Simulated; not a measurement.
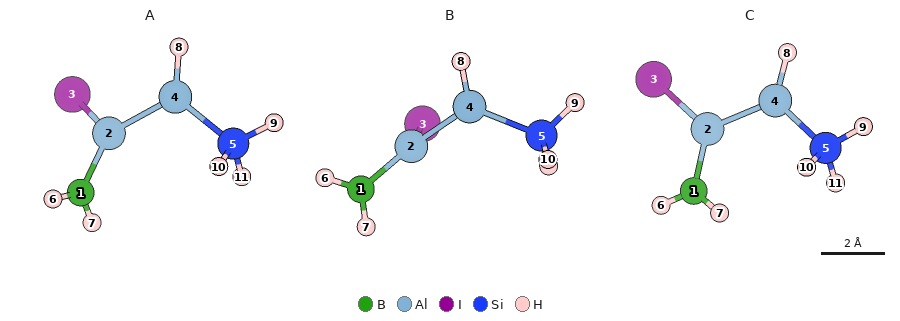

3 geometries from one relaxation of Al₂BSiH₆I, in shuffled order. Style: ball-and-stick. Shown from a free direction.

The run was meant to prepare an end point of a later path (torsion) calculation, from a guessed geometry; whether the relaxed structure still is that end point isn't judged here.

Method: RKS B3LYP-D4/def2-SVP. Set-up: no spin polarisation; force threshold 0.015 eV/Å; at most 40 steps.

> Order the frames from highest to lowest energy.

C, A, B. They are steps 0, 16, 38, at +13.9 kcal/mol, +1.49 kcal/mol relative to the last. After 34 accepted moves (38 points after the start) the energy has fallen by 13.9 kcal/mol. Largest force component: 1.3 eV/Å at the start, 0.014 eV/Å at the end. The line search rejected the trial steps at points 14, 21, 28, 35 of the run, counted from 0. The atom that moves furthest after the best rigid fit is I3 (2.81 Å). Largest moves by element: I 2.81 Å, H 1.87 Å, B 1.04 Å, Al 0.78 Å, Si 0.67 Å. Some distances before and after: Al2–Al4 2.463 → 2.563 Å, Al4–Si5 2.387 → 2.467 Å, Si5–H9 1.429 → 1.496 Å, B1–Al2 2.045 → 2.110 Å. Bond angles that change, for instance: B1–Al2–Al4 119.3° → 147.2°, I3–Al2–Al4 119.6° → 103.2°, B1–Al2–I3 121.1° → 109.6°. Among other motions, groups turn about Al2–Al4 by about 95°, B1–Al2 by about 85°, Al4–Si5 by about 35°.

Time and hardware: the B3LYP-D4/def2-SVP relaxation behind this (11 atoms in its input) took 2.4 min on 2 threads of Intel Xeon Platinum 8488C (Sapphire Rapids), with a peak memory of 0.35 GiB. Launch command: `dft run input.yaml --threads 2 --pin off --max-ram 3072MiB --backend cpu --events-out ev --progress --plain --runs-dir out`. The host was shared with other jobs. The program was a development build.
